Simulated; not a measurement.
**CH7FSn: geometry relaxation**

System: CH7FSn.
Method: RKS B3LYP-D4/def2-SVP.

The input holds or restrains some coordinates. Figures and captions count atoms from 1; the log counts them from 0 in places.

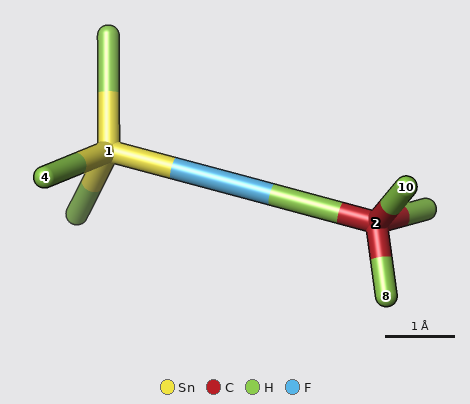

Figure 1. The structure as given in the input (stick view, seen at a tilt; atoms are numbered from 1 in the order of the input). Sticks mark near contacts. Bond lengths as drawn: C–H 1.10 Å, F–H 1.03 Å, F–Sn 2.01 Å and H–Sn 1.71 Å.

## The input
```yaml
crystal:
  periodic: [false, false, false]
  atoms:
    - { symbol: Sn, position_ang: [-1.093687, 1.848538, -0.114379] }
    - { symbol: C, position_ang: [1.012156, -1.710477, 0.105988] }
    - { symbol: H, position_ang: [-2.29571, 1.635261, -1.314512] }
    - { symbol: H, position_ang: [-1.774954, 2.12174, 1.432231] }
    - { symbol: H, position_ang: [0.029531, 3.067277, -0.543127] }
    - { symbol: H, position_ang: [0.455791, -0.766729, 0.049366] }
    - { symbol: F, position_ang: [-0.067477, 0.119991, -0.004298] }
    - { symbol: H, position_ang: [0.399091, -2.588846, 0.375295] }
    - { symbol: H, position_ang: [1.506032, -2.008944, -0.835772] }
    - { symbol: H, position_ang: [1.829129, -1.717812, 0.849207] }
basis:
  gaussian: { orbitals: def2-SVP }
hamiltonian:
  xc: { name: B3LYP }
  dispersion: d4
output:
  forces: true
relax:
  f_tol: 0.02
  max_steps: 50
  escape_saddle: false
  constraints: [{ distance: [1, 5] }, { distance: [5, 6] }]
scf:
  lower_state_search: "off"
```

Hardware: 1 thread of Arm Neoverse V2, 24 GiB of memory available, shared host.

Launch command:
```bash
dft run input.yaml --threads 1 --pin off --max-ram 2560MiB --backend cpu --events-out ev --progress --plain --runs-dir out
```

## Log
```
The last accepted step is kept in [file] (removed where the run ends without a failure and the disk answers)
Engine: dft, aarch64-unknown-linux-gnu
Functional definition: B3LYP
  parameter a0 = 0.2
  parameter ax = 0.72
  parameter ac = 0.81
  exchange = (1 - a0 - ax)*slater_x + ax*b88_x + a0*exact_x
  correlation = (1 - ac)*vwn_rpa_c + ac*lyp_c
these checks for a lower state are left out or cut short: stability, starts, cluster_reference, orbital_swaps, neighbouring_geometries, increment
1060 factors; integrals over basis functions are off by at most 3.1e-4 eV
mean field evaluation 1: about -9687.5680 eV, gradient 5.8e1 eV
mean field evaluation 2: about -9657.2916 eV, gradient 1.1e2 eV
mean field evaluation 4: about -9695.5531 eV, gradient 6.3e0 eV
mean field evaluation 8: about -9695.6491 eV, gradient 4.2e-1 eV
mean field evaluation 16: about -9695.6495 eV, gradient 1.7e-6 eV
mean field -9695.64947525 eV, -356.3085462684 hartree, gradient 1.9e-6 eV, S^2 0.000000; 0 other end points of the search recorded, 0 dependent functions left out
the calculation of the forces begins
reference -9695.64975422 eV, -356.3085565203 hartree; 22, 22 occupied and 67, 67 virtual orbitals, 1060 factors
relax step   1: F+E_penalty+E_count = -9695.84442516 eV  Δ(F+E_penalty+E_count) = +0.000e0 eV  max|allowed force component| = 7.093e-1 eV/Å  Δτ_max = 0.0000 Å  (15 SCF iters, accepted)
  distance C 1 - H 5 held at 1.097000 Å   reaction = -5.5371e0 eV/Å
  distance H 5 - F 6 held at 1.031000 Å   reaction = -1.0725e1 eV/Å
these checks for a lower state are left out or cut short: stability, starts, cluster_reference, orbital_swaps, neighbouring_geometries, increment
1060 factors; integrals over basis functions are off by at most 2.9e-4 eV
mean field -9695.68243430 eV, -356.3097574911 hartree, gradient 1.0e-6 eV, S^2 0.000000; 0 other end points of the search recorded, 0 dependent functions left out
the calculation of the forces begins
reference -9695.68271255 eV, -356.3097677164 hartree; 22, 22 occupied and 67, 67 virtual orbitals, 1060 factors
relax step   2: F+E_penalty+E_count = -9695.87706761 eV  Δ(F+E_penalty+E_count) = -3.264e-2 eV  max|allowed force component| = 1.473e-1 eV/Å  Δτ_max = 0.0800 Å  (20 SCF iters, accepted)
  distance C 1 - H 5 held at 1.097000 Å   reaction = -5.5295e0 eV/Å
  distance H 5 - F 6 held at 1.031000 Å   reaction = -1.0785e1 eV/Å
these checks for a lower state are left out or cut short: stability, starts, cluster_reference, orbital_swaps, neighbouring_geometries, increment
1060 factors; integrals over basis functions are off by at most 3.0e-4 eV
mean field -9695.69603992 eV, -356.3102574884 hartree, gradient 9.8e-7 eV, S^2 0.000000; 0 other end points of the search recorded, 0 dependent functions left out
the calculation of the forces begins
reference -9695.69631902 eV, -356.3102677451 hartree; 22, 22 occupied and 67, 67 virtual orbitals, 1060 factors
relax step   3: F+E_penalty+E_count = -9695.89014671 eV  Δ(F+E_penalty+E_count) = -1.308e-2 eV  max|allowed force component| = 6.514e-2 eV/Å  Δτ_max = 0.0386 Å  (20 SCF iters, accepted)
  distance C 1 - H 5 held at 1.097000 Å   reaction = -5.4790e0 eV/Å
  distance H 5 - F 6 held at 1.031000 Å   reaction = -1.0769e1 eV/Å
these checks for a lower state are left out or cut short: stability, starts, cluster_reference, orbital_swaps, neighbouring_geometries, increment
1060 factors; integrals over basis functions are off by at most 3.1e-4 eV
mean field evaluation 32: about -9695.6826 eV, gradient 4.5e-1 eV
mean field -9695.69692849 eV, -356.3102901427 hartree, gradient 2.1e-6 eV, S^2 0.000000; 0 other end points of the search recorded, 0 dependent functions left out
the calculation of the forces begins
reference -9695.69720759 eV, -356.3103003992 hartree; 22, 22 occupied and 67, 67 virtual orbitals, 1060 factors
relax step   4: F+E_penalty+E_count = -9695.89121753 eV  Δ(F+E_penalty+E_count) = -1.071e-3 eV  max|allowed force component| = 1.277e-2 eV/Å  Δτ_max = 0.0081 Å  (14 SCF iters, accepted)
  distance C 1 - H 5 held at 1.097000 Å   reaction = -5.3302e0 eV/Å
  distance H 5 - F 6 held at 1.031000 Å   reaction = -1.0682e1 eV/Å
```

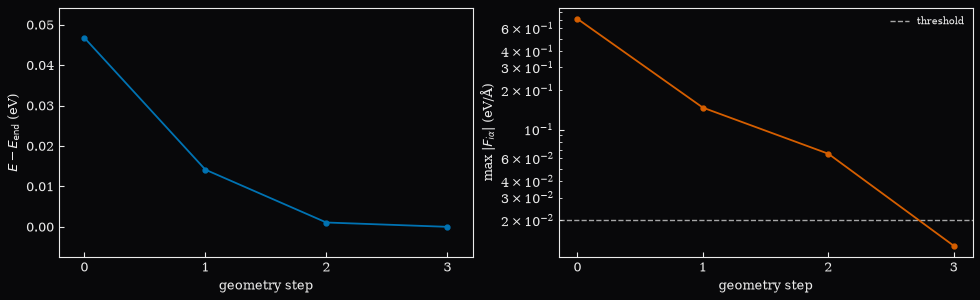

Figure 2. Progress of the restrained relaxation, step by step (the first geometry is step 0 here and step 1 in the log).

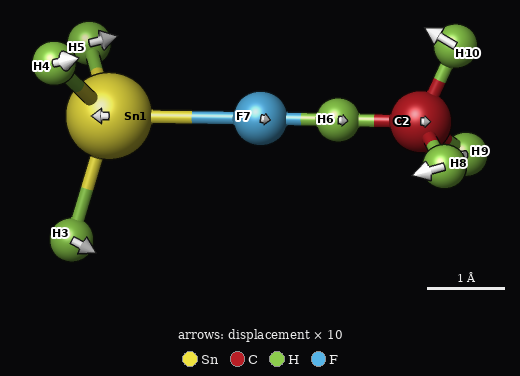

Figure 3. The starting structure with the displacements as white arrows, magnified 10 times (ball-and-stick view, seen at a tilt). The two geometries are laid on each other by the best rigid fit. After 3 geometry steps the energy has fallen by 0.047 eV. The largest force component goes from 0.71 to 0.013 eV/Å. The largest move after the best rigid fit is that of H10, 0.050 Å. Largest moves by element: H 0.050 Å, Sn 0.025 Å, F 0.014 Å, C 0.014 Å. Distances before and after: Sn1–F7 2.013 → 2.052 Å. Among the angles that change: H8–C2–H9 104.0° → 107.5°, H6–C2–H8 114.5° → 111.4°, H3–Sn1–F7 106.8° → 104.7°. (Atoms are counted from 1 in the order of the input.)

```
Total energy: -9695.89149663 eV, -356.3174403897 hartree
Atom 0 at    -1.106547     1.869794    -0.115946 Å, force    -0.006432     0.010648    -0.000776 eV/Å
Atom 1 at     1.019426    -1.722583     0.106832 Å, force     2.704588    -4.578798     0.279386 eV/Å
Atom 2 at    -2.288568     1.599203    -1.325252 Å, force     0.001641     0.001108     0.002029 eV/Å
Atom 3 at    -1.760618     2.088433     1.451619 Å, force     0.000968    -0.000147    -0.002526 eV/Å
Atom 4 at     0.063583     3.044244    -0.545293 Å, force    -0.001982    -0.001703     0.000710 eV/Å
Atom 5 at     0.462280    -0.779352     0.049278 Å, force     2.716857    -4.596706     0.281979 eV/Å
Atom 6 at    -0.061449     0.107062    -0.004938 Å, force    -5.429108     9.188028    -0.562364 eV/Å
Atom 7 at     0.358571    -2.564614     0.379470 Å, force    -0.004630    -0.012771     0.003186 eV/Å
Atom 8 at     1.491722    -1.970941    -0.860292 Å, force     0.007353    -0.006490    -0.009925 eV/Å
Atom 9 at     1.821502    -1.671247     0.864520 Å, force     0.010746    -0.003169     0.008302 eV/Å
Dipole moment:    -0.478533     0.808226    -0.050320 e Å
Checks for a lower state left out: stability, starts, cluster_reference, orbital_swaps, neighbouring_geometries, increment
```

## Trajectory as extended XYZ (Å, eV, eV/Å), 4 frames, from step=1 to step=4
```
10
Properties=species:S:1:pos:R:3:forces:R:3 step=1 energy=-9695.84442
Sn   -1.0937    1.8485   -0.1144   -0.4215   0.7093  -0.0455
C     1.0122   -1.7105    0.1060    3.0151  -5.1128   0.3076
H    -2.2957    1.6353   -1.3145    0.0146  -0.1066  -0.0377
H    -1.7750    2.1217    1.4322    0.0341  -0.0894   0.0635
H     0.0295    3.0673   -0.5431    0.1006  -0.0546  -0.0094
H     0.4558   -0.7667    0.0494    2.8404  -4.8109   0.2924
F    -0.0675    0.1200   -0.0043   -5.2359   8.8753  -0.5357
H     0.3991   -2.5888    0.3753   -0.2921   0.0957   0.0395
H     1.5060   -2.0089   -0.8358   -0.0613   0.2166  -0.2129
H     1.8291   -1.7178    0.8492    0.0061   0.2773   0.1384
10
Properties=species:S:1:pos:R:3:forces:R:3 step=2 energy=-9695.87707
Sn   -1.1153    1.8845   -0.1169    0.0137  -0.0208   0.0026
C     1.0053   -1.6989    0.1053    2.8929  -4.9029   0.2964
H    -2.2818    1.5608   -1.3375    0.0438   0.1053   0.0904
H    -1.7487    2.0575    1.4720    0.0027   0.0657  -0.1305
H     0.0970    3.0246   -0.5484   -0.1429  -0.0106   0.0289
H     0.4487   -0.7553    0.0484    2.7558  -4.6665   0.2842
F    -0.0746    0.1314   -0.0054   -5.3882   9.1284  -0.5537
H     0.3642   -2.5596    0.3770   -0.0747   0.0915  -0.0015
H     1.4885   -1.9706   -0.8531   -0.0544   0.1021  -0.0237
H     1.8165   -1.6745    0.8584   -0.0488   0.1077   0.0070
10
Properties=species:S:1:pos:R:3:forces:R:3 step=3 energy=-9695.89015
Sn   -1.1101    1.8759   -0.1163    0.0294  -0.0493   0.0033
C     1.0167   -1.7182    0.1065    2.8087  -4.7595   0.2881
H    -2.2884    1.5971   -1.3261   -0.0065   0.0097  -0.0013
H    -1.7610    2.0881    1.4526   -0.0060   0.0095   0.0004
H     0.0645    3.0446   -0.5457   -0.0048   0.0101  -0.0009
H     0.4600   -0.7746    0.0495    2.7144  -4.5960   0.2801
F    -0.0634    0.1120   -0.0043   -5.4396   9.2135  -0.5599
H     0.3635   -2.5692    0.3789   -0.0121   0.0651  -0.0089
H     1.4942   -1.9769   -0.8580   -0.0378   0.0517   0.0192
H     1.8238   -1.6789    0.8630   -0.0456   0.0451  -0.0201
10
Properties=species:S:1:pos:R:3:forces:R:3 step=4 energy=-9695.89122
Sn   -1.1065    1.8698   -0.1159   -0.0064   0.0106  -0.0008
C     1.0194   -1.7226    0.1068    2.7046  -4.5788   0.2794
H    -2.2886    1.5992   -1.3253    0.0016   0.0011   0.0020
H    -1.7606    2.0884    1.4516    0.0010  -0.0001  -0.0025
H     0.0636    3.0442   -0.5453   -0.0020  -0.0017   0.0007
H     0.4623   -0.7794    0.0493    2.7169  -4.5967   0.2820
F    -0.0614    0.1071   -0.0049   -5.4291   9.1880  -0.5624
H     0.3586   -2.5646    0.3795   -0.0046  -0.0128   0.0032
H     1.4917   -1.9709   -0.8603    0.0074  -0.0065  -0.0099
H     1.8215   -1.6712    0.8645    0.0107  -0.0032   0.0083
```

## Summary

| quantity | value |
| --- | --- |
| outcome | converged under the restraints of the input |
| total energy | −9695.8915 eV |
| mean-field energy | −9695.6972 eV |
| largest force (length of the vector) at the end, held atoms and coordinates included | 10.687 eV/Å |
| wall time | 10 s |
| peak memory | 0.16 GiB |
